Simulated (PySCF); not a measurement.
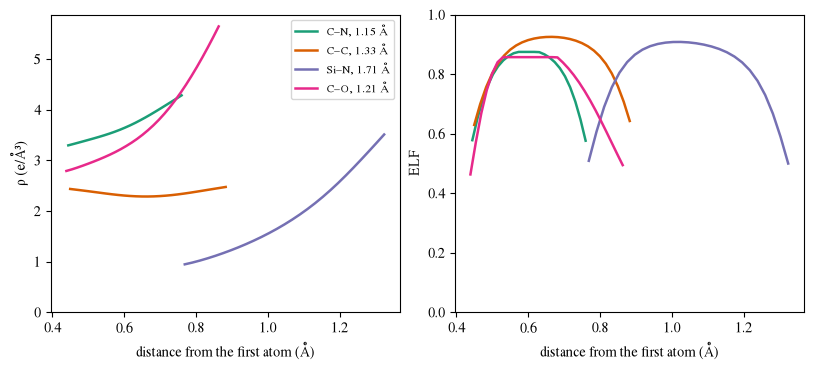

Figure. C$_{6}$H$_{10}$N$_{2}$OSi (SMILES CC(=O)[SiH2]NC/C=C\C#N). Total electron density and ELF along straight lines between neighbouring atoms. The curves leave out the atomic cores.

Geometry: GFN2-xTB.

These are results of PBE0/pcSseg-1, SCF density, gas phase, non-relativistic (PySCF), not measurements.

```json
{"atom": "C", "x (Å)": "3.7553", "y (Å)": "-0.2041", "z (Å)": "-0.9108"}
{"atom": "C", "x (Å)": "2.5118", "y (Å)": "0.5417", "z (Å)": "-0.5212"}
{"atom": "O", "x (Å)": "2.4828", "y (Å)": "1.7503", "z (Å)": "-0.4405"}
{"atom": "Si", "x (Å)": "0.9402", "y (Å)": "-0.5013", "z (Å)": "-0.1631"}
{"atom": "N", "x (Å)": "-0.0334", "y (Å)": "0.6365", "z (Å)": "0.6596"}
{"atom": "C", "x (Å)": "-1.4087", "y (Å)": "0.4235", "z (Å)": "1.0410"}
{"atom": "C", "x (Å)": "-2.3557", "y (Å)": "0.7933", "z (Å)": "-0.0586"}
{"atom": "C", "x (Å)": "-3.3051", "y (Å)": "-0.0059", "z (Å)": "-0.5440"}
{"atom": "C", "x (Å)": "-3.5414", "y (Å)": "-1.3045", "z (Å)": "-0.0520"}
{"atom": "N", "x (Å)": "-3.7471", "y (Å)": "-2.3667", "z (Å)": "0.3292"}
{"atom": "H", "x (Å)": "3.5246", "y (Å)": "-0.8888", "z (Å)": "-1.7232"}
{"atom": "H", "x (Å)": "4.5538", "y (Å)": "0.4748", "z (Å)": "-1.2031"}
{"atom": "H", "x (Å)": "4.0766", "y (Å)": "-0.7982", "z (Å)": "-0.0574"}
{"atom": "H", "x (Å)": "1.2451", "y (Å)": "-1.6249", "z (Å)": "0.7239"}
{"atom": "H", "x (Å)": "0.4310", "y (Å)": "-1.0147", "z (Å)": "-1.4453"}
{"atom": "H", "x (Å)": "0.2057", "y (Å)": "1.6136", "z (Å)": "0.5553"}
{"atom": "H", "x (Å)": "-1.5332", "y (Å)": "-0.6281", "z (Å)": "1.3062"}
{"atom": "H", "x (Å)": "-1.6372", "y (Å)": "1.0323", "z (Å)": "1.9267"}
{"atom": "H", "x (Å)": "-2.2125", "y (Å)": "1.7773", "z (Å)": "-0.4857"}
{"atom": "H", "x (Å)": "-3.9579", "y (Å)": "0.3046", "z (Å)": "-1.3497"}
```

### What can be read from the curves?

C–N (1.15 Å): ρ is about 3.6 e/Å³ halfway; the ELF peaks at about 0.85 between the atoms; a multiple bond.
C–C (1.33 Å): ρ at the midpoint is about 2.3 e/Å³; the ELF peaks at about 0.90 between the atoms (a multiple bond).
Si–N (1.71 Å): the density is about 1.1 e/Å³ at the midpoint; the ELF peaks at about 0.90 between the atoms: a shared but strongly polarised pair.
C–O (1.21 Å): ρ at the midpoint is about 3.3 e/Å³; the ELF peaks at about 0.85 between the atoms: a short, multiple covalent bond.

The PBE0/pcSseg-1 NMR shielding run behind this (20 atoms in its input) took 1.9 min (wall time) on one thread of Arm Neoverse N1, with a peak memory of 1 GiB. The host was shared, so the time is rough.
